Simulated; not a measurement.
**Li(100) / 5.0 Å vacuum / Li(100): how fine must the k-mesh be?**

Aim: the cost and the error of coarse meshes across the current in Li(100) / 5.0 Å vacuum / Li(100).

Program: an electronic-structure code. Level of theory: plane-wave DFT, PBE, PAW files; density and current solved under bias between two reservoirs (Landauer), atoms on ideal sites. Results are calculated unless marked as measured.

## Step 1: Set-up

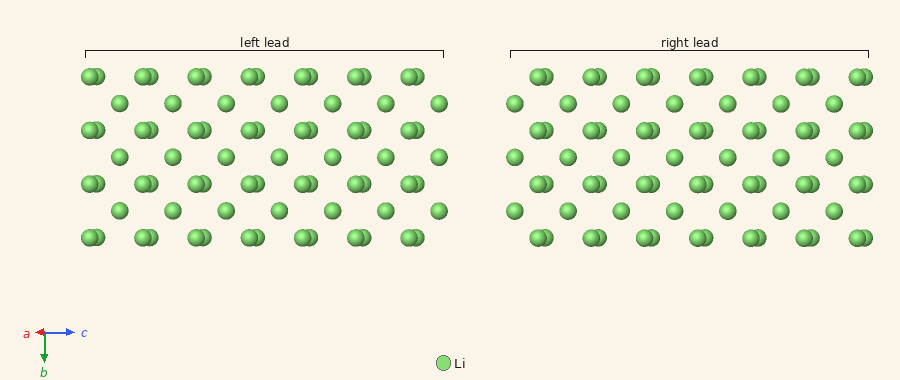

The cell as given, from the side, with the c axis across the page (lithium green). 1×3×1 cells are drawn. Some periodic images of atoms are drawn too.

The cell holds 28 atoms: 28 Li. Cell: a = 3.510 Å, b = 3.510 Å, c = 64.630 Å, α = 90.0°, β = 90.0°, γ = 90.0°. It derives from Li. Regions: left lead, 14 atoms (14 Li); right lead, 14 atoms (14 Li). Vacuum lies along c.

## Step 2: Transmission mesh of span 12 Å

This rung takes 3×3 points for the density and 4×4 for the transmission; the ladder names a rung by the width, 12 Å, that the transmission's count times the spacing of lattice rows has to reach. The coarsest rung comes first, to see how wrong a quick look can be.

Input file input.yaml:

```yaml
crystal:
  lattice:
    - [3.51, 0.0, 0.0]
    - [0.0, 3.51, 0.0]
    - [0.0, 0.0, 64.63]
  atoms:
    - { symbol: Li, position: [0.0, 0.0, 0.1083088349] }
    - { symbol: Li, position: [0.5, 0.5, 0.1354634071] }
    - { symbol: Li, position: [0.0, 0.0, 0.1626179793] }
    - { symbol: Li, position: [0.5, 0.5, 0.1897725514] }
    - { symbol: Li, position: [0.0, 0.0, 0.2169271236] }
    - { symbol: Li, position: [0.5, 0.5, 0.2440816958] }
    - { symbol: Li, position: [0.0, 0.0, 0.271236268] }
    - { symbol: Li, position: [0.5, 0.5, 0.2983908402] }
    - { symbol: Li, position: [0.0, 0.0, 0.3255454123] }
    - { symbol: Li, position: [0.5, 0.5, 0.3526999845] }
    - { symbol: Li, position: [0.0, 0.0, 0.3798545567] }
    - { symbol: Li, position: [0.5, 0.5, 0.4070091289] }
    - { symbol: Li, position: [0.0, 0.0, 0.4341637011] }
    - { symbol: Li, position: [0.5, 0.5, 0.4613182732] }
    - { symbol: Li, position: [0.5, 0.5, 0.5386817268] }
    - { symbol: Li, position: [0.0, 0.0, 0.5658362989] }
    - { symbol: Li, position: [0.5, 0.5, 0.5929908711] }
    - { symbol: Li, position: [0.0, 0.0, 0.6201454433] }
    - { symbol: Li, position: [0.5, 0.5, 0.6473000155] }
    - { symbol: Li, position: [0.0, 0.0, 0.6744545877] }
    - { symbol: Li, position: [0.5, 0.5, 0.7016091598] }
    - { symbol: Li, position: [0.0, 0.0, 0.728763732] }
    - { symbol: Li, position: [0.5, 0.5, 0.7559183042] }
    - { symbol: Li, position: [0.0, 0.0, 0.7830728764] }
    - { symbol: Li, position: [0.5, 0.5, 0.8102274486] }
    - { symbol: Li, position: [0.0, 0.0, 0.8373820207] }
    - { symbol: Li, position: [0.5, 0.5, 0.8645365929] }
    - { symbol: Li, position: [0.0, 0.0, 0.8916911651] }
kpoints:
  mp_grid: { grid: [3, 3, 1] }
hamiltonian:
  xc: pbe
scf:
  occupations: { method: fermi_dirac, width: 0.1 }
  max_iter: 80
output:
  current_voltage:
    leads: [[6, 8], [20, 22]]
    bias: [0.5]
    kmesh: [4, 4]
    de: 0.036
    electrode_ends: [13, 14]
  write_potential: true
  write_density: true
  volumetric_format: npy
```

Run with:

```
$ dft run input.yaml --threads 8 --pin off --max-ram 14336MiB --backend cpu --events-out ev --progress --plain --runs-dir out
```

Numbers of over 12 decimals in the logs are rounded to 6 here.

Output:

```text
Engine: dft, x86_64-unknown-linux-gnu
Pseudopotentials: kind: paw
Pseudopotential: Li, paw, valence charge 3, recommended cutoff 420 eV (normal), Li.paw
Functional definition: PBE
  parameter kappa = 0.804
  parameter beta = 0.066725
  exchange = pbe_x(kappa = kappa, mu = beta*pi^2/3)
  correlation = pbe_c(beta = beta)
Crystal: 28 atoms, lattice volume = 796.248 Å³
Basis set: ecut = 420 eV, 15483 PW (Γ)
Bands: 70, of which v1, the nominal top of the filled ones, is band 42 counted from 1 (41 counted from 0)
Symmetry: 16 space group operations
Space group: P4/mmm (ITA 123), of the structure as read, at distance tolerance 9.3e-5 Å
k-points: 3 of 9
Non-local potential: Li, projectors of the file, l = 0: 3, l = 1: 2, l = 2: 1
PAW form: soft (Blöchl's): semilocal exchange-correlation on the pseudo side does not see the compensation charge
PAW one-centre angular grid: Li, 110 points (default); XC on 64 Gauss nodes
Initial density: superposition of atomic densities (neutral atoms: chi_scale 0, normalization atom), corrected by the library's trained network
Initial wavefunctions: pseudopotential atomic-orbital guess
Functional: x = pbe(κ = 0.804, μ = 0.219515), c = pbe(β = 0.066725)
SCF iter   1: F=—  HF=-5731.331737 eV  |F-HF|=—  |Δ(HF+E_count)|=         —  Δρ=1.64e-3  dr2=1.57e0  ethr=1.77e-3  ⟨swp⟩=12.0  Hψ=1336  notcnv=0  defer=15
preconditioner: auto → LDOS  [metal: Δε(μ)=0.141 eV  Ē_g=3.636 eV  σ=0.100 eV  W_gap=0.33  n_scr=82 (ndim 8)  ℏωp=7.0 eV  f_vac=0.172  D(μ)=8.52/eV (n_scr^D=28)  β→1.0]
SCF iter   2: F=—  HF=-5731.275754 eV  |F-HF|=—  |Δ(HF+E_count)|=   5.60e-2  Δρ=5.51e-4  dr2=1.80e-2  ethr=1.77e-3  ⟨swp⟩=1.3  Hψ=249  notcnv=0  defer=12
SCF iter   3: F=—  HF=-5731.274629 eV  |F-HF|=—  |Δ(HF+E_count)|=   1.12e-3  Δρ=1.59e-4  dr2=3.40e-3  ethr=2.15e-5  ⟨swp⟩=1.7  Hψ=221  notcnv=0  defer=15
SCF iter   4: F=—  HF=-5731.274653 eV  |F-HF|=—  |Δ(HF+E_count)|=   2.39e-5  Δρ=3.66e-5  dr2=4.79e-5  ethr=4.05e-6  ⟨swp⟩=1.0  Hψ=194  notcnv=0  defer=15
SCF iter   5: F=—  HF=-5731.274719 eV  |F-HF|=—  |Δ(HF+E_count)|=   6.65e-5  Δρ=1.43e-5  dr2=1.33e-5  ethr=5.70e-8  ⟨swp⟩=2.0  Hψ=252  notcnv=0  defer=15
SCF iter   6: F=—  HF=-5731.274720 eV  |F-HF|=—  |Δ(HF+E_count)|=   1.16e-6  Δρ=4.31e-6  dr2=1.98e-6  ethr=1.58e-8  ⟨swp⟩=2.0  Hψ=215  notcnv=0  defer=15
SCF iter   7: F=-5731.274720 eV  HF=-5731.274720 eV  |F-HF|=4.92e-9  |Δ(HF+E_count)|=   1.83e-8  Δρ=1.05e-6  dr2=3.35e-8  ethr=1.19e-10  ⟨swp⟩=15.7  Hψ=974  notcnv=0
SCF 1 converged in 7 iterations: F = -5731.274720 eV  dr2 = 3.35e-8
  greatest PAW one-centre occupation: 1.000 electrons in one spin orbital (limit 2), on the Li atom at site 14 (counted from 0), in its partial waves of l = 0
bias +0 V, iteration  1: dr2 3.76e-2 eV, mean Fermi level 0.0566 eV
bias +0 V, iteration  2: dr2 6.24e-4 eV, mean Fermi level 0.0579 eV
bias +0 V, iteration  3: dr2 1.25e-4 eV, mean Fermi level 0.0581 eV
bias +0 V, iteration  4: dr2 2.17e-6 eV, mean Fermi level 0.0583 eV
bias +0 V, iteration  5: dr2 2.76e-7 eV, mean Fermi level 0.0584 eV
bias +0 V, iteration  6: dr2 1.41e-8 eV, mean Fermi level 0.0584 eV
bias +0.5 V, iteration  1: dr2 3.83e1 eV, mean Fermi level 0.0750 eV
bias +0.5 V, iteration  2: dr2 7.28e-1 eV, mean Fermi level 0.0547 eV
bias +0.5 V, iteration  3: dr2 3.26e-3 eV, mean Fermi level 0.0551 eV
bias +0.5 V, iteration  4: dr2 1.60e-4 eV, mean Fermi level 0.0563 eV
bias +0.5 V, iteration  5: dr2 2.00e-5 eV, mean Fermi level 0.0569 eV
bias +0.5 V, iteration  6: dr2 1.30e-6 eV, mean Fermi level 0.0571 eV
bias +0.5 V, iteration  7: dr2 6.01e-8 eV, mean Fermi level 0.0572 eV
transmission: 26 of 180 steps passed
transmission: 40 of 180 steps passed
[...]
transmission: 180 of 180 steps passed
WARN: The output density's exchange-correlation potential varies sharply where the density is thin. Do not read a vacuum level from v_tot or v_xc, or from such a field of the output density. On a cell that repeats whose density bears no net charge and no dipole along the vacuum's axis use v_es (v_loc + v_h of the components); under efield.dipole_correction with no amplitude use v_es + v_field, which holds any externa [...]
SCF converged after 7 iterations
Free energy (F): -5731.274720 eV
Harris-Foulkes:  -5731.274720 eV  (|F-HF|=4.92e-9)
Internal energy: -5730.999847 eV  (E = F + TS)
E sigma→0 (E₀):  -5731.137284 eV
Entropy (-TS):   -0.274873 eV (-9.817 meV/atom)
Fermi energy:    0.052395 eV
--- Per-component energies (eV) ---
  E_band       = -2659.358492
  E_kinetic    = 583.442911
  E_local      = -19953.541308  (includes V_loc(G=0)·N_el)
  E_nonlocal   = -931.815246
  E_hartree    = 9176.237908
  E_xc         = -276.910040
  E_vxc        = -356.298115  (∫ρ·V_xc dr)
  E_paw        = -587.962797  (= ΣΔE_a)
  E_vpaw       = -353.630846  (= ΣTr[D̂ρ^β])
  E_aug_tail   = 0.000338  (compensation charges beyond the density's cutoff)
  E_ewald      = 6259.548387
  E_smearing   = -0.274873  (= −TS)
  E_closure    = -0.000000  (closes the sum)
  Σ components = -5731.274720   (vs F -5731.274720, Δ=0.00e0)
--- Band table (eV) ---
  k-point 0: bands = [... 38 lower, -2.0855, -2.0434, -1.5857, -1.5113, -1.0297, -0.9017, -0.4466, -0.2449, ... 24 higher]
  k-point 1: bands = [... 38 lower, -1.0896, -1.0590, -0.6198, -0.5691, -0.1169, -0.0373, 0.3621, 0.4689, ... 24 higher]
  k-point 2: bands = [... 38 lower, -0.0273, -0.0016, 0.4647, 0.5071, 0.8815, 0.8818, 1.0003, 1.0463, ... 24 higher]
--- Current–voltage curve ---
  leads      : [6, 8] from 7.00 to 29.81 and [20, 22] from 34.82 to 57.63 Å, reservoirs outside 21.52 and 43.11
  electrodes : end at 29.81 and 34.82 Å
  density    : 117 bands, filled at a thermal energy of 1.000e-1 eV; current at 300 K
  bias (V)   current (A)   every other point   every other energy   edges, levels   drop (V)   electrons moved   misfit (meV)   iterations
        +0      0.0000e0            0.0000e0             0.0000e0        0.0000e0     +0.000            0.00e0           24.9   6
      +0.5     9.1238e-6           8.3713e-6            9.1165e-6      3.0510e-10     +0.393           1.08e-2           25.4   7
  At 0 V the conductance is 1.8957e-5 S, 1.5387e14 S/m².
```

Wall time 16 s (8 threads of Intel Xeon 6975P-C (Granite Rapids), shared host); peak memory 1.9 GiB.

The column dr2 measures how far the density is from self-consistency, as an energy; F and HF (Harris–Foulkes) agree once it is small.

The run finished; it serves as a test, and its numbers are not taken as the result.

## Step 3: Transmission mesh of span 25 Å

This rung takes 6×6 points for the density and 8×8 for the transmission; the ladder names a rung by the width, 25 Å, that the transmission's count times the spacing of lattice rows has to reach.

input.yaml: that of step 2 with these lines changed.

```diff
@@ -35,3 +35,3 @@
 kpoints:
-  mp_grid: { grid: [3, 3, 1] }
+  mp_grid: { grid: [6, 6, 1] }
 hamiltonian:
@@ -45,3 +45,3 @@
     bias: [0.5]
-    kmesh: [4, 4]
+    kmesh: [8, 8]
     de: 0.036
```

Output:

```text
[...]
Crystal: 28 atoms, lattice volume = 796.248 Å³
Basis set: ecut = 420 eV, 15483 PW (Γ)
Bands: 70, of which v1, the nominal top of the filled ones, is band 42 counted from 1 (41 counted from 0)
Symmetry: 16 space group operations
[...]
k-points: 10 of 36
[...]
SCF iter   1: F=—  HF=-5730.104590 eV  |F-HF|=—  |Δ(HF+E_count)|=         —  Δρ=6.64e-4  dr2=2.07e-1  ethr=1.77e-3  ⟨swp⟩=14.4  Hψ=4992  notcnv=0  defer=45
[...]
SCF iter   7: F=-5730.104738 eV  HF=-5730.104738 eV  |F-HF|=5.07e-9  |Δ(HF+E_count)|=   4.17e-8  Δρ=3.96e-7  dr2=3.89e-9  ethr=1.19e-10  ⟨swp⟩=25.0  Hψ=3727  notcnv=0
SCF 1 converged in 7 iterations: F = -5730.104738 eV  dr2 = 3.89e-9
[...]
bias +0 V, iteration  1: dr2 1.15e-3 eV, mean Fermi level -0.0546 eV
bias +0 V, iteration  2: dr2 1.44e-5 eV, mean Fermi level -0.0533 eV
bias +0 V, iteration  3: dr2 1.48e-6 eV, mean Fermi level -0.0530 eV
bias +0 V, iteration  4: dr2 9.62e-8 eV, mean Fermi level -0.0528 eV
bias +0.5 V, iteration  1: dr2 1.33e2 eV, mean Fermi level -0.0527 eV
bias +0.5 V, iteration  2: dr2 1.64e-1 eV, mean Fermi level -0.0598 eV
bias +0.5 V, iteration  3: dr2 4.47e-3 eV, mean Fermi level -0.0538 eV
bias +0.5 V, iteration  4: dr2 4.47e-5 eV, mean Fermi level -0.0542 eV
bias +0.5 V, iteration  5: dr2 6.23e-6 eV, mean Fermi level -0.0540 eV
bias +0.5 V, iteration  6: dr2 5.69e-7 eV, mean Fermi level -0.0540 eV
bias +0.5 V, iteration  7: dr2 8.61e-8 eV, mean Fermi level -0.0540 eV
transmission: 56 of 450 steps passed
transmission: 90 of 450 steps passed
[...]
transmission: 450 of 450 steps passed
[...]
SCF converged after 7 iterations
Free energy (F): -5730.104738 eV
[...]
Internal energy: -5729.645040 eV  (E = F + TS)
E sigma→0 (E₀):  -5729.874889 eV
Entropy (-TS):   -0.459698 eV (-16.418 meV/atom)
Fermi energy:    -0.053440 eV
[...]
--- Band table (eV; the first three rows and the last of 10) ---
  k-point 0: bands = [... 38 lower, -2.0798, -2.0325, -1.5726, -1.4903, -1.0287, -0.8890, -0.4503, -0.2367, ... 24 higher]
  k-point 1: bands = [... 38 lower, -1.8248, -1.7807, -1.3190, -1.2426, -0.7768, -0.6473, -0.2029, -0.0040, ... 24 higher]
  k-point 2: bands = [... 38 lower, -1.0799, -1.0452, -0.6010, -0.5440, -0.1064, -0.0163, 0.3683, 0.4894, ... 24 higher]
  k-point 9: bands = [... 38 lower, 0.6946, 0.6946, 1.0521, 1.0521, 1.0598, 1.0598, 1.5131, 1.5131, ... 24 higher]
--- Current–voltage curve ---
[...]
electrodes : end at 29.81 and 34.82 Å
  density    : 121 bands, filled at a thermal energy of 1.000e-1 eV; current at 300 K
[...]
At 0 V the conductance is 1.9131e-5 S, 1.5529e14 S/m².
```

The job ended after 40 s (8 threads; peak memory 4.6 GiB; 4.2 min of CPU time).

The run finished; it serves as a test, and its numbers are not taken as the result.

## Step 4: Transmission mesh of span 50 Å

This rung takes 6×6 points for the density and 16×16 for the transmission; the ladder names a rung by the width, 50 Å, that the transmission's count times the spacing of lattice rows has to reach.

input.yaml: that of step 3 with these lines changed.

```diff
@@ -45,3 +45,3 @@
     bias: [0.5]
-    kmesh: [8, 8]
+    kmesh: [16, 16]
     de: 0.036
```

Output:

```text
[...]
Crystal: 28 atoms, lattice volume = 796.248 Å³
Basis set: ecut = 420 eV, 15483 PW (Γ)
Bands: 70, of which v1, the nominal top of the filled ones, is band 42 counted from 1 (41 counted from 0)
Symmetry: 16 space group operations
[...]
k-points: 10 of 36
[...]
SCF iter   1: F=—  HF=-5730.104590 eV  |F-HF|=—  |Δ(HF+E_count)|=         —  Δρ=6.64e-4  dr2=2.07e-1  ethr=1.77e-3  ⟨swp⟩=14.4  Hψ=4992  notcnv=0  defer=45
[...]
SCF iter   7: F=-5730.104738 eV  HF=-5730.104738 eV  |F-HF|=5.07e-9  |Δ(HF+E_count)|=   4.17e-8  Δρ=3.96e-7  dr2=3.89e-9  ethr=1.19e-10  ⟨swp⟩=25.0  Hψ=3727  notcnv=0
SCF 1 converged in 7 iterations: F = -5730.104738 eV  dr2 = 3.89e-9
[...]
bias +0 V, iteration  1: dr2 1.15e-3 eV, mean Fermi level -0.0546 eV
bias +0 V, iteration  2: dr2 1.44e-5 eV, mean Fermi level -0.0533 eV
bias +0 V, iteration  3: dr2 1.48e-6 eV, mean Fermi level -0.0530 eV
bias +0 V, iteration  4: dr2 9.62e-8 eV, mean Fermi level -0.0528 eV
bias +0.5 V, iteration  1: dr2 1.33e2 eV, mean Fermi level -0.0527 eV
bias +0.5 V, iteration  2: dr2 1.64e-1 eV, mean Fermi level -0.0598 eV
bias +0.5 V, iteration  3: dr2 4.47e-3 eV, mean Fermi level -0.0538 eV
bias +0.5 V, iteration  4: dr2 4.47e-5 eV, mean Fermi level -0.0542 eV
bias +0.5 V, iteration  5: dr2 6.23e-6 eV, mean Fermi level -0.0540 eV
bias +0.5 V, iteration  6: dr2 5.69e-7 eV, mean Fermi level -0.0540 eV
bias +0.5 V, iteration  7: dr2 8.61e-8 eV, mean Fermi level -0.0540 eV
transmission: 146 of 1350 steps passed
transmission: 270 of 1350 steps passed
[...]
transmission: 1350 of 1350 steps passed
[...]
SCF converged after 7 iterations
Free energy (F): -5730.104738 eV
[...]
Internal energy: -5729.645040 eV  (E = F + TS)
E sigma→0 (E₀):  -5729.874889 eV
Entropy (-TS):   -0.459698 eV (-16.418 meV/atom)
Fermi energy:    -0.053440 eV
[...]
--- Band table (eV; the first three rows and the last of 10) ---
  k-point 0: bands = [... 38 lower, -2.0798, -2.0325, -1.5726, -1.4903, -1.0287, -0.8890, -0.4503, -0.2367, ... 24 higher]
  k-point 1: bands = [... 38 lower, -1.8248, -1.7807, -1.3190, -1.2426, -0.7768, -0.6473, -0.2029, -0.0040, ... 24 higher]
  k-point 2: bands = [... 38 lower, -1.0799, -1.0452, -0.6010, -0.5440, -0.1064, -0.0163, 0.3683, 0.4894, ... 24 higher]
  k-point 9: bands = [... 38 lower, 0.6946, 0.6946, 1.0521, 1.0521, 1.0598, 1.0598, 1.5131, 1.5131, ... 24 higher]
--- Current–voltage curve ---
[...]
electrodes : end at 29.81 and 34.82 Å
  density    : 121 bands, filled at a thermal energy of 1.000e-1 eV; current at 300 K
[...]
At 0 V the conductance is 1.9144e-5 S, 1.5539e14 S/m².
```

Run time: 76 s. Hardware: 8 threads; peak memory 4.7 GiB; 7.7 min of CPU time.

Numbers from this step:

| Property | Result |
| --- | --- |
| free energy | -5730.1047 eV |
| energy at zero smearing | -5729.8749 eV |
| Fermi energy | -0.05344 eV |
| conductance at 0 V | 1.55e14 S/m² |
| conductance at 0 V per cell | 0.2471 G₀ |
| current at 0.5 V | 9.58e-6 A |
| voltage drop at 0.5 V | 0.4379 V |
| cell area | 12.32 Å² |
| I/V at the lowest positive bias, per cell | 0.2472 G₀ |

Cell area 12.320 Å². Current through one cell, I against bias:

| bias (V) | current through one cell, I (μA) |
| --- | --- |
| 0.000 | 0 |
| 0.500 | 9.58 |

Curves for up to five of the biases; the window between the two Fermi levels is ±V/2. Table of transmission per spin, zone mean by energy, zero at the mean Fermi level; read off at these points:

| energy (eV) | 0 V | 0.5 V |
| --- | --- | --- |
| -0.540 | - | 0.126 |
| -0.432 | - | 0.144 |
| -0.288 | 0.180 | 0.180 |
| -0.180 | 0.204 | 0.202 |
| -0.072 | 0.229 | 0.229 |
| 0.000 | 0.243 | 0.250 |
| 0.072 | 0.270 | 0.258 |
| 0.180 | 0.301 | 0.301 |
| 0.288 | 0.349 | 0.317 |
| 0.432 | - | 0.355 |
| 0.540 | - | 0.382 |

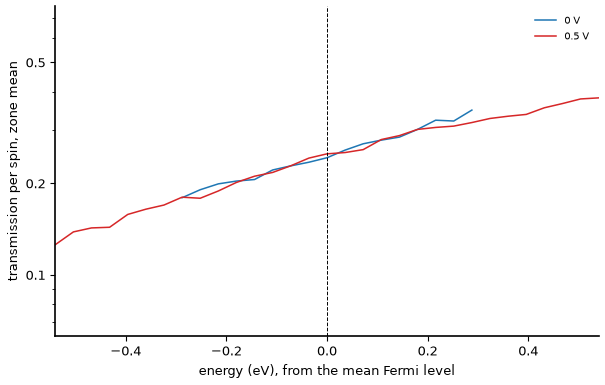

Transmission per spin, zone mean, plotted against energy.

Table of open channels of the leads at 0 V, zone mean by energy, zero at the Fermi level:

| energy (eV) | channels left | channels right |
| --- | --- | --- |
| -0.288 | 1.11 | 1.11 |
| -0.252 | 1.11 | 1.11 |
| -0.216 | 1.11 | 1.11 |
| -0.180 | 1.11 | 1.11 |
| -0.144 | 1.11 | 1.11 |
| -0.108 | 1.16 | 1.16 |
| -0.072 | 1.16 | 1.16 |
| -0.036 | 1.16 | 1.16 |
| 0.000 | 1.19 | 1.19 |
| 0.036 | 1.22 | 1.22 |
| 0.072 | 1.22 | 1.22 |
| 0.108 | 1.22 | 1.22 |
| 0.144 | 1.19 | 1.19 |
| 0.180 | 1.22 | 1.22 |
| 0.216 | 1.25 | 1.25 |
| 0.252 | 1.25 | 1.25 |
| 0.288 | 1.30 | 1.30 |

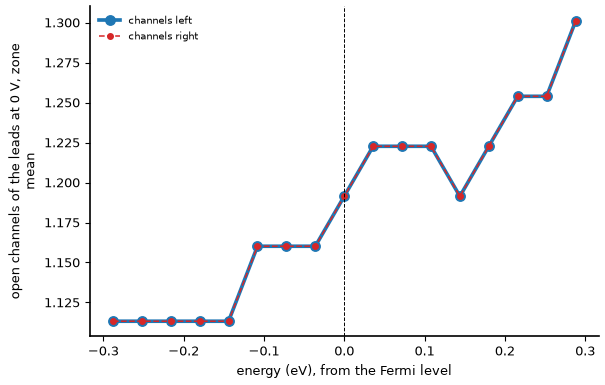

Open channels of the leads at 0 V, zone mean, plotted against energy.

The Hartree potential energy less that at 0 V, planar mean, 0.5 V by z:

| z (Å) | Hartree potential energy less that at 0 V, planar mean, 0.5 V (eV) |
| --- | --- |
| 5 | 0.232 |
| 10 | 0.245 |
| 15 | 0.226 |
| 20 | 0.218 |
| 25 | 0.224 |
| 30 | 0.227 |
| 35 | -0.214 |
| 40 | -0.231 |
| 45 | -0.219 |
| 50 | -0.233 |
| 55 | -0.249 |
| 60 | -0.218 |

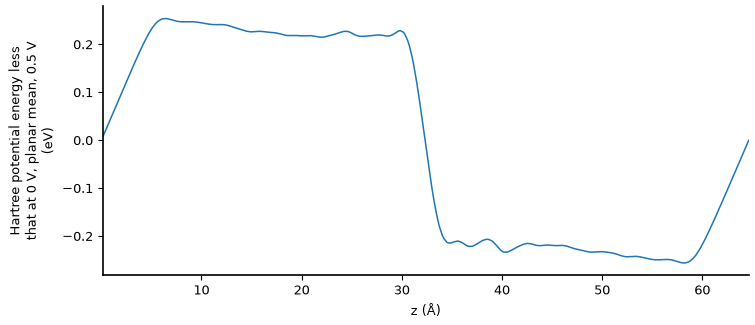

Hartree potential energy less that at 0 V, planar mean, 0.5 V against z.

The biased cycles converged, and the potential of a lead differs from one period to the next by at most 22 meV, within some hundredths of an eV as wanted.

(Continued in part 2 of 2.)

[Logs are printed without paths, hosts, clocks, repeated set-up lines and the standing remarks that a program may print on its own settings, such as how far it seeks lower states.]

[Hosts, paths, dates, database ids (printed as entryN), source tags and the programs' standing remarks are cut or masked in the printed files.]
